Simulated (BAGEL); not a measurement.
**SiH2 (SMILES [H][Si][H]): CASCI(6 orbitals)/def2-SVP (density fitting with svp-jkfit, 3 roots)**

Aim: the energy difference between two shapes of SiH2 at CASCI(6 orbitals)/def2-SVP (density fitting with svp-jkfit, 3 roots), from 2 runs. 

The results are computed with BAGEL 1.2.2.

8 further runs of the same task are left out: 2 that didn't finish, 6 set aside as unsound or not needed.

**1. The molecule**

SiH2: 3 atoms, total charge 0, spin state singlet. As SMILES, `[H][Si][H]`. Geometry: relaxed at GFN2-xTB.

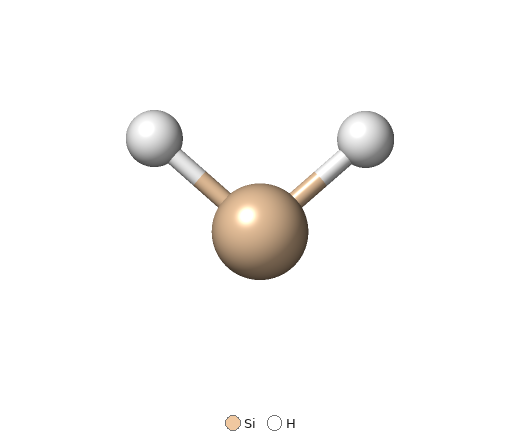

Viewed from a chosen angle; silicon light orange, hydrogen white.

**2. The energy at CASCI(6 orbitals)/def2-SVP (density fitting with svp-jkfit, 3 roots)**

The input, input.json:

```json
{ "bagel": [

{
  "title": "molecule",
  "basis": "svp",
  "df_basis": "svp-jkfit",
  "geometry": [
    { "atom": "Si", "xyz": [     0.00986437,    -0.01542017,    -1.23909342 ] },
    { "atom": "H", "xyz": [     2.09803064,    -0.03781342,     0.63761249 ] },
    { "atom": "H", "xyz": [    -2.10789501,     0.05323358,     0.60148093 ] }
  ]
},

{
  "title": "hf"
},

{
  "title": "fci",
  "nstate": 3,
  "ncore": 5,
  "norb": 6
}

]}
```

On the command line:

```sh
$ BAGEL_NUM_THREADS=1 BAGEL input.json > input.out
```

The log of the run:

```text
* using 1 threads per process

  ===============================================================
  ===============================================================

  *** Geometry ***

  { "atom" : "Si", "xyz" : [      0.009864,     -0.015420,     -1.239093 ] },
  { "atom" : "H", "xyz" : [      2.098031,     -0.037813,      0.637612 ] },
  { "atom" : "H", "xyz" : [     -2.107895,      0.053234,      0.601481 ] },

  Number of auxiliary basis functions:      164

  Since a DF basis is specified, we compute 2- and 3-index integrals:
    o Being stored without compression. Storage requirement is 0.001 GB

  Number of basis functions:       28
  Number of electrons      :       16

    * METHOD: MOLECULE                             0.02

  *** RHF ***

  === Nuclear Repulsion ===
    10.2121888363

      * DIIS with orbital gradients will be used.

  === RHF iteration (svp) ===
      0       -289.91007375          0.01058283           0.00
      1       -289.92318504          0.00259877           0.00
      2       -289.92439560          0.00044611           0.00
      3       -289.92444536          0.00009258           0.00
      4       -289.92444874          0.00001662           0.00
      5       -289.92444883          0.00000148           0.00
      6       -289.92444883          0.00000029           0.00
      7       -289.92444883          0.00000006           0.00
      8       -289.92444883          0.00000001           0.00
    * SCF iteration converged.

    * Permanent dipole moment:
           (    0.002466,    -0.003130,    -0.250711) a.u.

    * METHOD: HF                                   0.04

  ---------------------------
        FCI calculation
  ---------------------------

  Performs exactly the same way as Knowles & Handy 1984 CPL

  o alpha-beta strings
      length:            40
  o size of the space
      determinant space:  400
      spin-adapted space: 175

  o single displacement lists (alpha)
      length:           240
  o single displacement lists (beta)
      length:           240
 Constructing space of all determinants that can formed by removing 1 electron from 3 alpha and 3 beta electrons.

 Space is made up of 4 determinants.
  o forming links

     guess   0:   closed 111...               open ......
     guess   1:   closed 11....               open ..11..
     guess   2:   closed 1.1...               open .1.1..

  === FCI iteration ===

      0  0      -289.92444883     5.78e-03      0.00
      0  1      -289.82608776     5.88e-03      0.00
      0  2      -289.70718999     7.49e-03      0.00

      1  0      -289.94203691     1.28e-03      0.00
      1  1      -289.84545473     1.34e-03      0.00
      1  2      -289.73783701     2.18e-03      0.00

      2  0      -289.94272514     2.97e-04      0.00
      2  1      -289.84621712     2.53e-04      0.00
      2  2      -289.73960291     4.10e-04      0.00

      3  0      -289.94275862     5.68e-05      0.00
      3  1      -289.84623970     4.99e-05      0.00
      3  2      -289.73966736     7.46e-05      0.00

      4  0      -289.94275974     1.13e-05      0.00
      4  1      -289.84624058     1.17e-05      0.00
      4  2      -289.73966943     1.59e-05      0.00

      5  0      -289.94275978     2.13e-06      0.00
      5  1      -289.84624064     2.18e-06      0.00
      5  2      -289.73966955     4.51e-06      0.00

      6  0      -289.94275979     4.34e-07      0.00
      6  1      -289.84624064     3.76e-07      0.00
      6  2      -289.73966957     1.28e-06      0.00

      7  0      -289.94275979     7.42e-08      0.00
      7  1      -289.84624064     7.97e-08      0.00
      7  2      -289.73966957     2.38e-07      0.00

      8  0      -289.94275979     1.29e-08      0.00
      8  1      -289.84624064     1.81e-08      0.00
      8  2      -289.73966957     4.63e-08      0.00

      9  0      -289.94275979     2.50e-09      0.00
      9  1      -289.84624064     4.02e-09      0.00
      9  2      -289.73966957     7.41e-09      0.00

     10  0      -289.94275979     4.93e-10      0.00
     10  1      -289.84624064     5.89e-10      0.00
     10  2      -289.73966957     1.40e-09      0.00

     11  0      -289.94275979     1.05e-10      0.00
     11  1 *    -289.84624064     8.22e-11      0.00
     11  2      -289.73966957     2.65e-10      0.00

     12  0 *    -289.94275979     1.76e-11      0.00
     12  1 *    -289.84624064     8.22e-11      0.00
     12  2 *    -289.73966957     4.26e-11      0.00

     * ci vector, state   0, <S^2> = 0.0000
       222...     0.9836426796
       22.2..    -0.1151669339
       22..2.    -0.0809525291

     * ci vector, state   1, <S^2> = 0.0000
       22ab..    -0.6950656837
       22ba..    -0.6950656837
       b22a..    -0.0638127450
       a22b..    -0.0638127450
       22.a.b     0.0504897546
       22.b.a     0.0504897546

     * ci vector, state   2, <S^2> = 0.0000
       2a2b..    -0.6890804098
       2b2a..    -0.6890804098
       a2bba.    -0.0652093345
       b2aab.    -0.0652093345
       2.2ab.    -0.0644565289
       2.2ba.    -0.0644565289
       ab2b.a    -0.0605291530
       ba2a.b    -0.0605291530
       2b.a2.    -0.0569751568
       2a.b2.    -0.0569751568

    * METHOD: FCI                                  0.02

  ===============================================================
```

Wall time 0.22 s (1 thread of Arm Neoverse V1, shared host).

The roots found:

```
excited state  energy (eV)
            1        2.626
            2        5.526
```

**3. The distorted shape at the same level**

The input, input.json:

```json
{ "bagel": [

{
  "title": "molecule",
  "basis": "svp",
  "df_basis": "svp-jkfit",
  "geometry": [
    { "atom": "Si", "xyz": [ -0.04301395, -0.02110068, -1.22787790 ] },
    { "atom": "H", "xyz": [  2.13169800, -0.05641210,  0.67660510 ] },
    { "atom": "H", "xyz": [ -2.00569484,  0.10970616,  0.54497434 ] }
  ]
},
{ "title": "hf" },
{ "title": "fci", "nstate": 3, "ncore": 5, "norb": 6 }

]}
```

On the command line:

```sh
$ BAGEL_NUM_THREADS=1 BAGEL input.json > input.out
```

The log of the run:

```text
* using 1 threads per process

  ===============================================================
  ===============================================================

  *** Geometry ***

  { "atom" : "Si", "xyz" : [     -0.043014,     -0.021101,     -1.227878 ] },
  { "atom" : "H", "xyz" : [      2.131698,     -0.056412,      0.676605 ] },
  { "atom" : "H", "xyz" : [     -2.005695,      0.109706,      0.544974 ] },

  Number of auxiliary basis functions:      164

  Since a DF basis is specified, we compute 2- and 3-index integrals:
    o Being stored without compression. Storage requirement is 0.001 GB

  Number of basis functions:       28
  Number of electrons      :       16

    * METHOD: MOLECULE                             0.02

  *** RHF ***

  === Nuclear Repulsion ===
    10.3709419342

      * DIIS with orbital gradients will be used.

  === RHF iteration (svp) ===
      0       -289.90591686          0.01069542           0.00
      1       -289.91904339          0.00263811           0.00
      2       -289.92025256          0.00044180           0.00
      3       -289.92030000          0.00009334           0.00
      4       -289.92030327          0.00001623           0.00
      5       -289.92030335          0.00000185           0.00
      6       -289.92030336          0.00000048           0.00
      7       -289.92030336          0.00000009           0.00
      8       -289.92030336          0.00000001           0.00
      9       -289.92030336          0.00000000           0.00
    * SCF iteration converged.

    * Permanent dipole moment:
           (    0.097361,    -0.011698,    -0.271797) a.u.

    * METHOD: HF                                   0.04

  ---------------------------
        FCI calculation
  ---------------------------

  Performs exactly the same way as Knowles & Handy 1984 CPL

  o alpha-beta strings
      length:            40
  o size of the space
      determinant space:  400
      spin-adapted space: 175

  o single displacement lists (alpha)
      length:           240
  o single displacement lists (beta)
      length:           240
 Constructing space of all determinants that can formed by removing 1 electron from 3 alpha and 3 beta electrons.

 Space is made up of 4 determinants.
  o forming links

     guess   0:   closed 111...               open ......
     guess   1:   closed 11....               open ..11..
     guess   2:   closed 1.1...               open .1.1..

  === FCI iteration ===

      0  0      -289.92030336     5.71e-03      0.00
      0  1      -289.82186411     5.88e-03      0.00
      0  2      -289.70116499     7.50e-03      0.00

      1  0      -289.93756988     1.26e-03      0.00
      1  1      -289.84125257     1.36e-03      0.00
      1  2      -289.73194541     2.20e-03      0.00

      2  0      -289.93824734     2.92e-04      0.00
      2  1      -289.84203996     2.52e-04      0.00
      2  2      -289.73374205     4.25e-04      0.00

      3  0      -289.93827994     5.47e-05      0.00
      3  1      -289.84206235     4.83e-05      0.00
      3  2      -289.73381393     1.02e-04      0.00

      4  0      -289.93828098     1.08e-05      0.00
      4  1      -289.84206317     9.93e-06      0.00
      4  2      -289.73381816     2.29e-05      0.00

      5  0      -289.93828102     2.10e-06      0.00
      5  1      -289.84206321     1.67e-06      0.00
      5  2      -289.73381836     5.01e-06      0.00

      6  0      -289.93828102     4.34e-07      0.00
      6  1      -289.84206321     3.03e-07      0.00
      6  2      -289.73381838     1.92e-06      0.00

      7  0      -289.93828102     8.09e-08      0.00
      7  1      -289.84206321     5.66e-08      0.00
      7  2      -289.73381838     4.35e-07      0.00

      8  0      -289.93828102     1.61e-08      0.00
      8  1      -289.84206321     1.13e-08      0.00
      8  2      -289.73381838     9.94e-08      0.00

      9  0      -289.93828102     3.54e-09      0.00
      9  1      -289.84206321     1.78e-09      0.00
      9  2      -289.73381838     1.91e-08      0.00

     10  0      -289.93828102     7.45e-10      0.00
     10  1      -289.84206321     2.22e-10      0.00
     10  2      -289.73381838     3.09e-09      0.00

     11  0      -289.93828102     1.59e-10      0.00
     11  1 *    -289.84206321     2.95e-11      0.00
     11  2      -289.73381838     6.52e-10      0.00

     12  0 *    -289.93828102     2.64e-11      0.00
     12  1 *    -289.84206321     2.75e-11      0.00
     12  2      -289.73381838     1.16e-10      0.00

     13  0 *    -289.93828102     2.64e-11      0.00
     13  1 *    -289.84206321     2.61e-11      0.00
     13  2 *    -289.73381838     2.08e-11      0.00

     * ci vector, state   0, <S^2> = -0.0000
       222...     0.9837672232
       22.2..    -0.1160974681
       22..2.    -0.0806154330

     * ci vector, state   1, <S^2> = -0.0000
       22ab..    -0.6950137623
       22ba..    -0.6950137623
       b22a..     0.0633320600
       a22b..     0.0633320600
       22.b.a    -0.0530074748
       22.a.b    -0.0530074748

     * ci vector, state   2, <S^2> = 0.0000
       2b2a..     0.6887280430
       2a2b..     0.6887280430
       b2aab.    -0.0626932898
       a2bba.    -0.0626932898
       2.2ab.     0.0624945216
       2.2ba.     0.0624945216
       ba2a.b     0.0603414264
       ab2b.a     0.0603414264
       2b.a2.     0.0567193554
       2a.b2.     0.0567193554

    * METHOD: FCI                                  0.02

  ===============================================================
```

Run time: 0.22 s. Hardware: 1 thread of Arm Neoverse V1, shared host.

The roots found:

```
excited state  energy (eV)
            1        2.618
            2        5.564
```

**4. Outcome**

Level: CASCI(6 orbitals)/def2-SVP (density fitting with svp-jkfit, 3 roots), 5 inactive orbitals.

```
                                        quantity          value
    first shape: energy of the lowest of 3 roots  -289.94276 Eh
           first shape: lowest excitation energy        2.63 eV
distorted shape: energy of the lowest of 3 roots  -289.93828 Eh
       distorted shape: lowest excitation energy        2.62 eV
          energy change with the atoms displaced       0.122 eV
```

In words: With the atoms displaced the energy rises by 0.12 eV (11.8 kJ/mol). The first shape isn't relaxed at this level, so the change isn't measured from a minimum.
